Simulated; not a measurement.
**Frequency calculation of C₄H₈Cl₂**

System: C₄H₈Cl₂ (1,4-dichlorobutane).
Method: HF/6-31G*, RHF.

The geometry was optimised with HF/6-31G*. Figures and captions count atoms from 1; the log counts them from 0 in places.

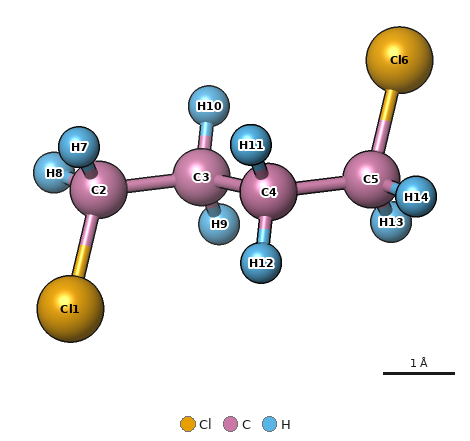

Figure 1. The structure as given in the input (ball-and-stick view, seen at a tilt; atoms are numbered from 1 in the order of the input).

## Input
```yaml
crystal:
  periodic: [false, false, false]
  atoms:
    - {symbol: Cl, position_ang: [-0.410059, -2.608809, -1.315031]}
    - {symbol: C, position_ang: [0.861356, -1.711687, -0.406931]}
    - {symbol: C, position_ang: [0.295404, -0.566647, 0.418943]}
    - {symbol: C, position_ang: [-0.295472, 0.566626, -0.418932]}
    - {symbol: C, position_ang: [-0.861331, 1.711712, 0.406940]}
    - {symbol: Cl, position_ang: [0.410242, 2.608784, 1.314840]}
    - {symbol: H, position_ang: [1.569493, -1.362822, -1.143400]}
    - {symbol: H, position_ang: [1.343388, -2.442003, 0.223654]}
    - {symbol: H, position_ang: [-0.453111, -0.955492, 1.102556]}
    - {symbol: H, position_ang: [1.111605, -0.185237, 1.025028]}
    - {symbol: H, position_ang: [0.453018, 0.955417, -1.102601]}
    - {symbol: H, position_ang: [-1.111728, 0.185248, -1.024958]}
    - {symbol: H, position_ang: [-1.569392, 1.362901, 1.143509]}
    - {symbol: H, position_ang: [-1.343412, 2.442019, -0.223619]}
basis:
  gaussian: {orbitals: "6-31G*"}
hamiltonian: {xc: hf}
phonons: {temperatures: {t_min: 298.15, t_max: 298.15, t_step: 1}}
```

Machine: 1 thread of Intel Xeon @ 2.90GHz (Ice Lake), 16 GiB of memory available, shared host.

Run as:
```bash
dft run input.yaml --threads 1 --pin off --max-ram 3480MiB --events-out events.jsonl --progress --plain --runs-dir runs
```

## Output
```
Functional definition: HF
  name "HF"
  exchange = exact_x
  correlation = 0
1314 factors; integrals over basis functions are off by at most 2.9e-4 eV
mean field evaluation 1: about -29252.7551 eV, gradient 2.6e1 eV
mean field evaluation 2: about -29252.8681 eV, gradient 2.6e1 eV
mean field evaluation 4: about -29255.0081 eV, gradient 3.0e0 eV
mean field evaluation 8: about -29255.0361 eV, gradient 1.1e-1 eV
mean field -29255.03617637 eV, -1075.1027497058 hartree, gradient 1.6e-5 eV, S^2 0.000000; 0 other end points of the search recorded, 0 dependent functions left out
the calculation of the forces begins
reference -29255.03617637 eV, -1075.1027497058 hartree; 33, 33 occupied and 81, 81 virtual orbitals, 1314 factors
these checks for a lower state are left out or cut short: stability, starts, cluster_reference, orbital_swaps, neighbouring_geometries, increment
1314 factors; integrals over basis functions are off by at most 2.9e-4 eV
mean field evaluation 16: about -29255.0361 eV, gradient 1.8e-4 eV
mean field -29255.03613692 eV, -1075.1027482560 hartree, gradient 2.1e-6 eV, S^2 0.000000; 0 other end points of the search recorded, 0 dependent functions left out
[... from here on the field's lines of each further geometry are left out, up to the last ...]
the calculation of the forces begins
reference -29255.03612354 eV, -1075.1027477645 hartree; 33, 33 occupied and 81, 81 virtual orbitals, 1314 factors
these checks for a lower state are left out or cut short: stability, starts, cluster_reference, orbital_swaps, neighbouring_geometries, increment
1314 factors; integrals over basis functions are off by at most 2.9e-4 eV
mean field evaluation 512: about -29255.0361 eV, gradient 7.2e-2 eV
mean field -29255.03612285 eV, -1075.1027477391 hartree, gradient 2.6e-6 eV, S^2 0.000000; 0 other end points of the search recorded, 0 dependent functions left out
the calculation of the forces begins
reference -29255.03612285 eV, -1075.1027477391 hartree; 33, 33 occupied and 81, 81 virtual orbitals, 1314 factors
Total energy: -29255.03617637 eV, -1075.1027497058 hartree
Atom 0 at    -0.410059    -2.608809    -1.315031 Å, force     0.000156     0.000724     0.000305 eV/Å
Atom 1 at     0.861356    -1.711687    -0.406931 Å, force     0.000451     0.000195     0.000700 eV/Å
Atom 2 at     0.295404    -0.566647     0.418943 Å, force    -0.000770    -0.000239    -0.000515 eV/Å
Atom 3 at    -0.295472     0.566626    -0.418932 Å, force     0.000393     0.000187     0.000364 eV/Å
Atom 4 at    -0.861331     1.711712     0.406940 Å, force    -0.000232    -0.000360    -0.000648 eV/Å
Atom 5 at     0.410242     2.608784     1.314840 Å, force    -0.000054    -0.000300    -0.000017 eV/Å
Atom 6 at     1.569493    -1.362822    -1.143400 Å, force     0.000338    -0.000316    -0.000225 eV/Å
Atom 7 at     1.343388    -2.442003     0.223654 Å, force    -0.000208    -0.000195    -0.000174 eV/Å
Atom 8 at    -0.453111    -0.955492     1.102556 Å, force     0.000427    -0.000253     0.000463 eV/Å
Atom 9 at     1.111605    -0.185237     1.025028 Å, force     0.000169    -0.000320    -0.000048 eV/Å
Atom 10 at     0.453018     0.955417    -1.102601 Å, force    -0.000412     0.000322    -0.000451 eV/Å
Atom 11 at    -1.111728     0.185248    -1.024958 Å, force    -0.000166     0.000094    -0.000069 eV/Å
Atom 12 at    -1.569392     1.362901     1.143509 Å, force    -0.000352     0.000291     0.000160 eV/Å
Atom 13 at    -1.343412     2.442019    -0.223619 Å, force     0.000261     0.000170     0.000155 eV/Å
Dipole moment:    -0.000042     0.000017     0.000057 e Å
Vibrations: 43.96 102.47 144.19 262.34 265.96 393.90 532.90 706.85 707.54 852.25 869.46 991.21 1076.58 1092.46 1158.40 1188.70 1256.48 1337.70 1362.64 1439.31 1461.46 1486.43 1487.13 1569.52 1624.83 1633.38 1637.22 1638.98 3216.84 3221.68 3247.96 3266.88 3286.92 3288.84 3346.24 3346.58 cm⁻¹, zero-point energy 3.381433 eV
```

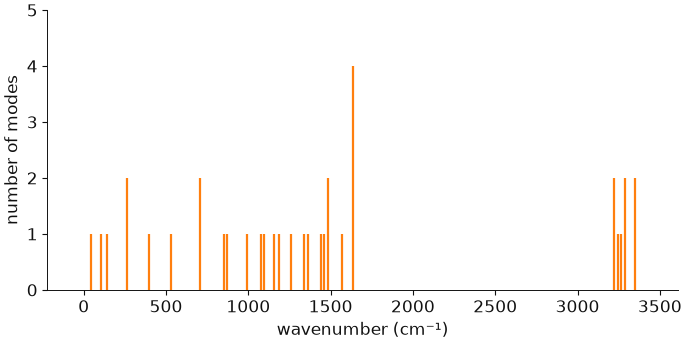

Figure 2. Harmonic vibrational wavenumbers from the force constants; neighbouring modes closer than 15 cm⁻¹ are counted in one stick. 36 modes from 44 to 3347 cm⁻¹, none imaginary.

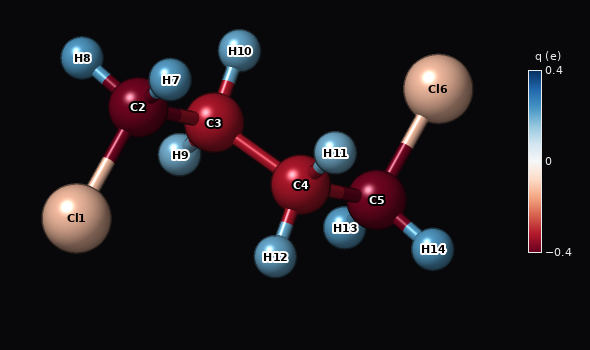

Figure 3. Mulliken charges, as the colour of each atom (ball-and-stick view, seen at a tilt; atoms are numbered from 1 in the order of the input; Mulliken charges depend strongly on the basis). By element: Cl −0.12, C −0.38 to −0.32 and H +0.18 to +0.22 e.

## Key numbers

```tsv
quantity	value
outcome	converged
total energy	−1075.102750 hartree
basis functions	114
largest force	0.001 eV/Å
zero-point energy	0.124265 hartree
dipole moment	0.00 D
wavenumbers, lowest and highest	44 and 3347 cm⁻¹
wall time	4.2 min
peak memory	0.29 GiB
```
